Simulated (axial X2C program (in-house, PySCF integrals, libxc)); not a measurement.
**Relativistic diatomic calculation for AtMg**

System: AtMg, single determinant with Ω = 1/2.
Method: PBE0, two-component X2C with atomic mean-field Coulomb and Gaunt terms, At dyall-v3z, Mg dyall-v3z (cores contracted) (axial X2C program (in-house, PySCF integrals, libxc)).

## Input file
```
{"zs": [85, 12], "q": 0, "bas": ["dyall-v3z", "dyall-v3z"], "levels": ["PBE0", "HF", "BP86", "r2SCAN0"], "cc": false, "r0": 2.86, "npts": 10, "nst": 2, "ntry": 6}
```

The line is the task of a batch: nuclear charges, charge, bases, the levels to run, a first guess of the distance and further settings. This report covers PBE0 with spin-orbit coupling. The log is that of the reference distance 2.717 Å, started from orbitals converged before.

The run was one of a batch that the task file lists, launched with:
```bash
python <driver script> task.json out
```

## Log
```
two-component X2C + atomic mean field  PBE0
basis functions 218  fitting functions 1114  grid points 5082
iter        total energy     max residual
   1     -23085.027739514     9.25e-06
   2     -23085.027739516     9.33e-06
converged
one-electron -31885.86947943  Coulomb 9062.76280030  exact exchange -107.72006784  xc functional -329.87006469  nuclear repulsion 198.66056501  atomic mean-field constant -22.99149286
```

## The points of the curve

```
R (Å)    E (hartree)  dipole (D; origin at the first atom, positive when the second is positive)  highest filled (eV)  lowest empty (eV)
2.364  −23085.009276                                                                        1.45                −5.13              −2.50
2.473  −23085.020224                                                                        1.84                −5.23              −2.63
2.554  −23085.024854                                                                        2.14                −5.30              −2.73
2.635  −23085.027153                                                                        2.43                −5.37              −2.84
2.717  −23085.027740                                                                        2.73                −5.43              −2.94
2.812  −23085.026832                                                                        3.05                −5.49              −3.06
2.907  −23085.024679                                                                        3.36                −5.54              −3.17
3.030  −23085.020827                                                                        3.70                −5.60              −3.31
3.179  −23085.015215                                                                        4.02                −5.66              −3.46
3.396  −23085.006873                                                                        4.25                −5.73              −3.65
```

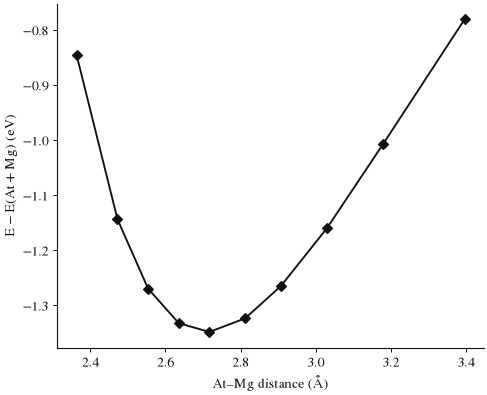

**Figure 1.** Energy at 10 bond lengths, for one set of occupations held fixed; the line joins the points. A polynomial of degree 6 through 9 points gives rₑ = 2.709 Å, ωₑ = 261.1 cm⁻¹, ωₑxₑ = 1.2 cm⁻¹ and Bₑ = 0.1067 cm⁻¹. The minimum lies 1.35 eV below At + Mg, each computed as one determinant at the same level.

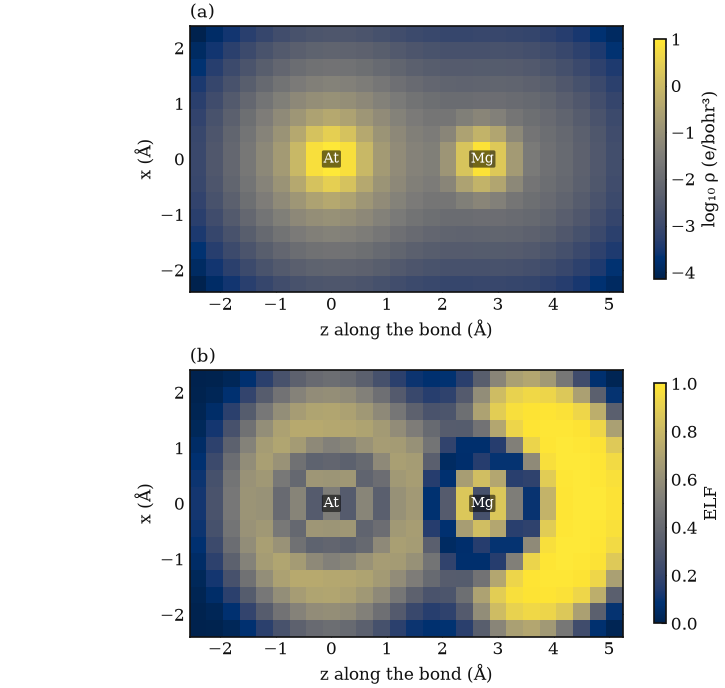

**Figure 2.** (a) electron density on a logarithmic scale; (b) electron localisation function, in a plane that holds the axis, at 2.72 Å, on points 0.3 Å apart (one half computed, the other mirrored); the structure near the nuclei is finer than these points.

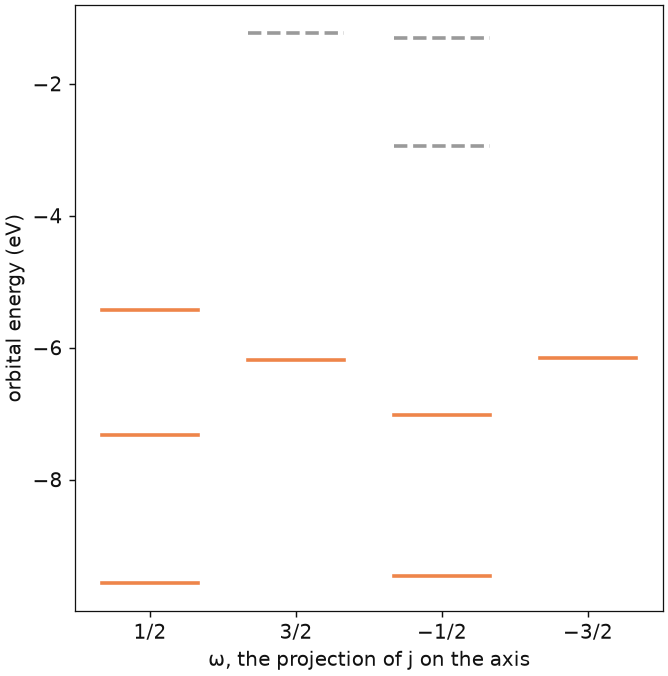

**Figure 3.** Orbital energies near the frontier at 2.72 Å, filled (solid) and empty (dashed). The highest filled spinor (1/2; 44 % Mg s, 28 % Mg p) lies at −5.43 eV, the lowest empty one (−1/2; 63 % Mg s, 17 % Mg p) at −2.94 eV.

## Summary

```tsv
quantity	value
outcome	converged
bond length rₑ	2.709 Å
ωₑ	261.1 cm⁻¹
energy at the minimum	−23085.02775 hartree
depth below the fragments	1.35 eV
hardware	1 CPU thread, shared host
wall time	15 s
```
